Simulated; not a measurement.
CH4Cl: molecular dynamics (part 5 of 5)

The same run, continued: CH4Cl, multiplicity 2; UKS B3LYP/def2-SVP. It belongs to a series of runs on one base structure; here: dynamics from the highest image of the converged band.

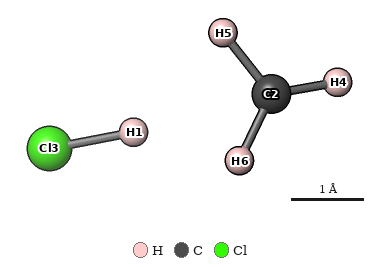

Figure 1. The geometry at step 179 of the log (ball-and-stick view, seen at a tilt; atoms are numbered from 1 in the order of the input).

Trajectory as extended XYZ, continued
```
6
Properties=species:S:1:pos:R:3:forces:R:3 step=156 time_fs=78.0 energy=-13618.75846 temperature=156.4
H    -0.3609   -0.9420   -0.8575   -0.0350  -0.1471   0.0083
C     0.3548    1.0671    0.4949    0.5666  -0.6546   0.1509
Cl   -0.7384   -2.1783   -1.0109    0.0560   0.1959   0.0179
H     0.6603    1.8885   -0.1168   -0.2481   0.9198  -0.5507
H    -0.6702    0.9505    0.8639    0.3089  -0.0841   0.0326
H     1.2221    0.4345    0.7424   -0.6483  -0.2299   0.3409
6
Properties=species:S:1:pos:R:3:forces:R:3 step=158 time_fs=79.0 energy=-13618.75302 temperature=146.0
H    -0.3620   -0.9581   -0.8512    0.0700   0.1987   0.0486
C     0.3571    1.0743    0.4987    0.5031  -0.7395   0.2161
Cl   -0.7392   -2.1805   -1.0122   -0.0506  -0.1525  -0.0250
H     0.6620    1.8917   -0.1183   -0.2506   0.9302  -0.5519
H    -0.6740    0.9524    0.8623    0.4574  -0.0661  -0.0169
H     1.2257    0.4353    0.7389   -0.7294  -0.1708   0.3291
6
Properties=species:S:1:pos:R:3:forces:R:3 step=160 time_fs=80.0 energy=-13618.76205 temperature=163.2
H    -0.3625   -0.9723   -0.8444    0.1644   0.5032   0.0886
C     0.3599    1.0809    0.5027    0.5017  -0.4676   0.0189
Cl   -0.7400   -2.1827   -1.0135   -0.1461  -0.4586  -0.0673
H     0.6613    1.9036   -0.1250   -0.3205   0.6343  -0.3314
H    -0.6735    0.9536    0.8605    0.4755  -0.0535  -0.0268
H     1.2225    0.4345    0.7384   -0.6750  -0.1578   0.3180
6
Properties=species:S:1:pos:R:3:forces:R:3 step=161 time_fs=80.5 energy=-13618.76971 temperature=177.8
H    -0.3622   -0.9778   -0.8407    0.1963   0.6045   0.1033
C     0.3614    1.0840    0.5047    0.5134  -0.2390  -0.1485
Cl   -0.7404   -2.1838   -1.0141   -0.1784  -0.5602  -0.0829
H     0.6598    1.9121   -0.1296   -0.3649   0.4135  -0.1680
H    -0.6715    0.9540    0.8595    0.4335  -0.0500  -0.0164
H     1.2184    0.4335    0.7394   -0.5999  -0.1689   0.3125
6
Properties=species:S:1:pos:R:3:forces:R:3 step=163 time_fs=81.5 energy=-13618.78498 temperature=207.2
H    -0.3601   -0.9843   -0.8325    0.2127   0.6540   0.1125
C     0.3648    1.0902    0.5085    0.5266   0.2763  -0.5240
Cl   -0.7413   -2.1862   -1.0154   -0.1952  -0.6089  -0.0934
H     0.6541    1.9314   -0.1398   -0.4311  -0.0574   0.1774
H    -0.6647    0.9544    0.8575    0.2647  -0.0473   0.0285
H     1.2062    0.4302    0.7435   -0.3776  -0.2167   0.2991
6
Properties=species:S:1:pos:R:3:forces:R:3 step=165 time_fs=82.5 energy=-13618.79612 temperature=228.7
H    -0.3561   -0.9847   -0.8233    0.1614   0.4913   0.0892
C     0.3686    1.0967    0.5120    0.4943   0.7083  -0.8332
Cl   -0.7422   -2.1887   -1.0168   -0.1439  -0.4439  -0.0707
H     0.6444    1.9503   -0.1482   -0.4297  -0.4395   0.4494
H    -0.6553    0.9544    0.8557    0.0310  -0.0463   0.0900
H     1.1904    0.4249    0.7505   -0.1131  -0.2699   0.2752
6
Properties=species:S:1:pos:R:3:forces:R:3 step=167 time_fs=83.5 energy=-13618.80364 temperature=243.4
H    -0.3505   -0.9804   -0.8132    0.0617   0.1830   0.0390
C     0.3727    1.1036    0.5148    0.4009   0.9079  -0.9673
Cl   -0.7432   -2.1914   -1.0181   -0.0438  -0.1323  -0.0205
H     0.6305    1.9650   -0.1525   -0.3454  -0.6398   0.5767
H    -0.6456    0.9540    0.8548   -0.1891  -0.0395   0.1438
H     1.1734    0.4170    0.7601    0.1156  -0.2793   0.2283
6
Properties=species:S:1:pos:R:3:forces:R:3 step=168 time_fs=84.0 energy=-13618.80674 temperature=249.4
H    -0.3475   -0.9775   -0.8080    0.0046   0.0088   0.0086
C     0.3750    1.1074    0.5159    0.3292   0.8895  -0.9468
Cl   -0.7437   -2.1928   -1.0188    0.0137   0.0438   0.0100
H     0.6223    1.9702   -0.1526   -0.2743  -0.6584   0.5758
H    -0.6414    0.9536    0.8548   -0.2685  -0.0312   0.1602
H     1.1652    0.4121    0.7657    0.1954  -0.2524   0.1922
6
Properties=species:S:1:pos:R:3:forces:R:3 step=170 time_fs=85.0 energy=-13618.81093 temperature=257.3
H    -0.3414   -0.9719   -0.7976   -0.1028  -0.3128  -0.0517
C     0.3796    1.1154    0.5175    0.1313   0.5935  -0.7143
Cl   -0.7447   -2.1954   -1.0202    0.1216   0.3690   0.0705
H     0.6041    1.9758   -0.1488   -0.0865  -0.5272   0.4422
H    -0.6349    0.9527    0.8561   -0.3316  -0.0011   0.1619
H     1.1504    0.4005    0.7783    0.2680  -0.1214   0.0914
6
Properties=species:S:1:pos:R:3:forces:R:3 step=172 time_fs=86.0 energy=-13618.80715 temperature=249.8
H    -0.3364   -0.9692   -0.7877   -0.1793  -0.5351  -0.0987
C     0.3843    1.1239    0.5186   -0.1369  -0.0029  -0.2564
Cl   -0.7456   -2.1980   -1.0215    0.1984   0.5941   0.1174
H     0.5851    1.9766   -0.1409    0.1361  -0.1991   0.1557
H    -0.6315    0.9517    0.8588   -0.2621   0.0476   0.1216
H     1.1381    0.3878    0.7917    0.2438   0.0954  -0.0396
6
Properties=species:S:1:pos:R:3:forces:R:3 step=174 time_fs=87.0 energy=-13618.79004 temperature=216.9
H    -0.3330   -0.9715   -0.7787   -0.2097  -0.6156  -0.1217
C     0.3889    1.1324    0.5195   -0.4461  -0.7356   0.3111
Cl   -0.7465   -2.2005   -1.0228    0.2285   0.6760   0.1397
H     0.5674    1.9755   -0.1315    0.3517   0.2279  -0.2053
H    -0.6305    0.9513    0.8627   -0.1047   0.1077   0.0540
H     1.1281    0.3761    0.8047    0.1801   0.3395  -0.1778
6
Properties=species:S:1:pos:R:3:forces:R:3 step=175 time_fs=87.5 energy=-13618.77785 temperature=193.5
H    -0.3320   -0.9749   -0.7746   -0.2054  -0.5978  -0.1221
C     0.3911    1.1365    0.5201   -0.5977  -1.0711   0.5759
Cl   -0.7469   -2.2016   -1.0235    0.2240   0.6584   0.1396
H     0.5597    1.9755   -0.1273    0.4418   0.4240  -0.3709
H    -0.6305    0.9514    0.8649   -0.0165   0.1381   0.0175
H     1.1238    0.3713    0.8107    0.1538   0.4484  -0.2400
6
Properties=species:S:1:pos:R:3:forces:R:3 step=177 time_fs=88.5 energy=-13618.75589 temperature=151.5
H    -0.3316   -0.9858   -0.7674   -0.1581  -0.4496  -0.0990
C     0.3950    1.1439    0.5215   -0.8542  -1.5020   0.9344
Cl   -0.7477   -2.2038   -1.0247    0.1758   0.5092   0.1148
H     0.5477    1.9790   -0.1219    0.5617   0.6526  -0.5713
H    -0.6304    0.9527    0.8694    0.1327   0.1904  -0.0453
H     1.1162    0.3651    0.8208    0.1422   0.5993  -0.3337
6
Properties=species:S:1:pos:R:3:forces:R:3 step=179 time_fs=89.5 energy=-13618.74762 temperature=135.4
H    -0.3326   -1.0009   -0.7610   -0.0659  -0.1746  -0.0456
C     0.3983    1.1501    0.5236   -1.0132  -1.4694   0.9541
Cl   -0.7485   -2.2058   -1.0259    0.0824   0.2325   0.0596
H     0.5409    1.9885   -0.1218    0.5904   0.5594  -0.5168
H    -0.6291    0.9558    0.8734    0.2028   0.2221  -0.0797
H     1.1100    0.3646    0.8277    0.2035   0.6299  -0.3716
6
Properties=species:S:1:pos:R:3:forces:R:3 step=181 time_fs=90.5 energy=-13618.74989 temperature=139.4
H    -0.3343   -1.0176   -0.7551    0.0518   0.1675   0.0283
C     0.4008    1.1552    0.5265   -1.0648  -1.0082   0.6550
Cl   -0.7492   -2.2078   -1.0271   -0.0363  -0.1113  -0.0158
H     0.5397    2.0031   -0.1266    0.5439   0.1878  -0.2397
H    -0.6259    0.9610    0.8766    0.1728   0.2273  -0.0774
H     1.1058    0.3700    0.8311    0.3325   0.5368  -0.3504
6
Properties=species:S:1:pos:R:3:forces:R:3 step=182 time_fs=91.0 energy=-13618.75094 temperature=141.3
H    -0.3350   -1.0256   -0.7521    0.1102   0.3342   0.0667
C     0.4018    1.1574    0.5282   -1.0531  -0.6834   0.4327
Cl   -0.7496   -2.2087   -1.0277   -0.0951  -0.2787  -0.0549
H     0.5412    2.0114   -0.1300    0.5025  -0.0460  -0.0607
H    -0.6237    0.9644    0.8780    0.1231   0.2198  -0.0628
H     1.1049    0.3747    0.8315    0.4124   0.4541  -0.3210
6
Properties=species:S:1:pos:R:3:forces:R:3 step=184 time_fs=92.0 energy=-13618.74970 temperature=139.1
H    -0.3355   -1.0388   -0.7455    0.2006   0.5878   0.1292
C     0.4030    1.1615    0.5318   -0.9607  -0.0156  -0.0395
Cl   -0.7504   -2.2108   -1.0290   -0.1860  -0.5330  -0.1182
H     0.5475    2.0270   -0.1369    0.4027  -0.4828   0.2810
H    -0.6185    0.9728    0.8803   -0.0244   0.1875  -0.0126
H     1.1061    0.3872    0.8301    0.5678   0.2560  -0.2399
6
Properties=species:S:1:pos:R:3:forces:R:3 step=186 time_fs=93.0 energy=-13618.75103 temperature=142.1
H    -0.3341   -1.0465   -0.7377    0.2269   0.6568   0.1508
C     0.4034    1.1655    0.5353   -0.7818   0.4849  -0.4181
Cl   -0.7512   -2.2130   -1.0302   -0.2124  -0.6017  -0.1400
H     0.5577    2.0381   -0.1411    0.2989  -0.7612   0.5100
H    -0.6135    0.9830    0.8825   -0.1894   0.1395   0.0515
H     1.1127    0.4021    0.8265    0.6578   0.0817  -0.1542
6
Properties=species:S:1:pos:R:3:forces:R:3 step=188 time_fs=94.0 energy=-13618.76533 temperature=169.7
H    -0.3306   -1.0481   -0.7285    0.1770   0.5133   0.1193
C     0.4033    1.1699    0.5385   -0.5342   0.6706  -0.6018
Cl   -0.7520   -2.2153   -1.0315   -0.1622  -0.4567  -0.1081
H     0.5707    2.0421   -0.1405    0.2070  -0.8124   0.5716
H    -0.6103    0.9945    0.8852   -0.3072   0.0872   0.1083
H     1.1255    0.4179    0.8213    0.6196  -0.0020  -0.0894
6
Properties=species:S:1:pos:R:3:forces:R:3 step=189 time_fs=94.5 energy=-13618.77731 temperature=192.6
H    -0.3282   -1.0469   -0.7235    0.1286   0.3781   0.0861
C     0.4030    1.1723    0.5399   -0.3980   0.6291  -0.6063
Cl   -0.7525   -2.2165   -1.0322   -0.1136  -0.3204  -0.0744
H     0.5780    2.0412   -0.1382    0.1693  -0.7480   0.5350
H    -0.6098    1.0006    0.8869   -0.3304   0.0633   0.1274
H     1.1341    0.4258    0.8184    0.5440  -0.0021  -0.0678
6
Properties=species:S:1:pos:R:3:forces:R:3 step=191 time_fs=95.5 energy=-13618.80213 temperature=240.1
H    -0.3225   -1.0422   -0.7128    0.0082   0.0465  -0.0001
C     0.4023    1.1775    0.5424   -0.1408   0.3066  -0.4480
Cl   -0.7534   -2.2190   -1.0335    0.0077   0.0140   0.0131
H     0.5938    2.0342   -0.1299    0.1163  -0.4538   0.3361
H    -0.6110    1.0132    0.8912   -0.2882   0.0250   0.1385
H     1.1551    0.4416    0.8121    0.2969   0.0617  -0.0396
6
Properties=species:S:1:pos:R:3:forces:R:3 step=193 time_fs=96.5 energy=-13618.81322 temperature=261.3
H    -0.3168   -1.0370   -0.7022   -0.1106  -0.2746  -0.0886
C     0.4014    1.1829    0.5445    0.0485  -0.2201  -0.1286
Cl   -0.7543   -2.2215   -1.0348    0.1273   0.3382   0.1033
H     0.6107    2.0230   -0.1185    0.0931   0.0001   0.0141
H    -0.6150    1.0260    0.8968   -0.1407   0.0016   0.1138
H     1.1789    0.4581    0.8054   -0.0177   0.1549  -0.0139
6
Properties=species:S:1:pos:R:3:forces:R:3 step=195 time_fs=97.5 energy=-13618.80355 temperature=242.9
H    -0.3121   -1.0344   -0.6924   -0.1963  -0.5022  -0.1555
C     0.4006    1.1881    0.5466    0.1550  -0.7394   0.2139
Cl   -0.7552   -2.2239   -1.0361    0.2139   0.5683   0.1716
H     0.6285    2.0118   -0.1069    0.0809   0.4757  -0.3259
H    -0.6203    1.0389    0.9036    0.0595  -0.0105   0.0663
H     1.2025    0.4760    0.7985   -0.3130   0.2081   0.0296
6
Properties=species:S:1:pos:R:3:forces:R:3 step=196 time_fs=98.0 energy=-13618.79410 temperature=225.0
H    -0.3104   -1.0348   -0.6880   -0.2209  -0.5658  -0.1757
C     0.4002    1.1905    0.5476    0.1891  -0.9195   0.3374
Cl   -0.7556   -2.2251   -1.0367    0.2388   0.6329   0.1925
H     0.6377    2.0076   -0.1021    0.0655   0.6624  -0.4564
H    -0.6228    1.0453    0.9072    0.1573  -0.0147   0.0409
H     1.2134    0.4857    0.7952   -0.4299   0.2048   0.0614
6
Properties=species:S:1:pos:R:3:forces:R:3 step=198 time_fs=99.0 energy=-13618.77754 temperature=193.3
H    -0.3087   -1.0397   -0.6805   -0.2281  -0.5805  -0.1842
C     0.3996    1.1948    0.5500    0.2609  -1.0011   0.3933
Cl   -0.7564   -2.2272   -1.0380    0.2464   0.6484   0.2017
H     0.6565    2.0044   -0.0960   -0.0153   0.8291  -0.5563
H    -0.6266    1.0580    0.9147    0.3086  -0.0240   0.0002
H     1.2318    0.5065    0.7891   -0.5725   0.1282   0.1452
6
Properties=species:S:1:pos:R:3:forces:R:3 step=200 time_fs=100.0 energy=-13618.77115 temperature=180.7
H    -0.3091   -1.0501   -0.6748   -0.1788  -0.4463  -0.1476
C     0.3992    1.1983    0.5526    0.3743  -0.6818   0.1624
Cl   -0.7572   -2.2292   -1.0391    0.1971   0.5138   0.1652
H     0.6751    2.0089   -0.0951   -0.1794   0.6846  -0.4146
H    -0.6274    1.0705    0.9222    0.3671  -0.0382  -0.0137
H     1.2449    0.5285    0.7843   -0.5803  -0.0320   0.2483
```

This output came from the following input.

The input
```yaml
crystal:
  periodic: [false, false, false]
  atoms:
    - { symbol: H, position_ang: [-0.26866, -0.792893, -0.374953] }
    - { symbol: C, position_ang: [0.198465, 0.585183, 0.275809] }
    - { symbol: Cl, position_ang: [-0.674727, -1.988676, -0.937514] }
    - { symbol: H, position_ang: [0.335954, 1.169188, -0.638013] }
    - { symbol: H, position_ang: [-0.686429, 0.794307, 0.882667] }
    - { symbol: H, position_ang: [1.095397, 0.232889, 0.792005] }
magnetization:
  spin_polarized: true
  initial_magnetization: 1
basis:
  gaussian: { orbitals: def2-SVP }
hamiltonian:
  xc: b3lyp
md:
  timestep: 0.5
  n_steps: 200
  ensemble: nve
  temperature: 300.0
  initial_velocities: maxwell_boltzmann
  seed: 5105
```

Launched with:
```bash
dft run input.yaml --threads 1 --pin off --max-ram 2048MiB --backend cpu --events-out ev --progress --plain --runs-dir out
```

Summary

- outcome: finished
- mean temperature over the second half: 206 K
- trajectory: 200 steps, 100 fs
- ensemble: nve
- temperature in the input: 300.0 K
- time step: 0.5 fs
- potential energy (last step): −13618.7714 eV
- mean-field energy (last step): −13618.7714 eV
- ⟨S²⟩ (last step): 0.754
- largest force (length of the vector) (last step): 0.820 eV/Å
- hardware: 1 thread of Intel Xeon @ 2.50GHz (Skylake/Cascade Lake), 189 GiB of memory available, shared host
- wall time: 11 min
- peak memory: 0.12 GiB

Notes

So short a trajectory is not equilibrated.
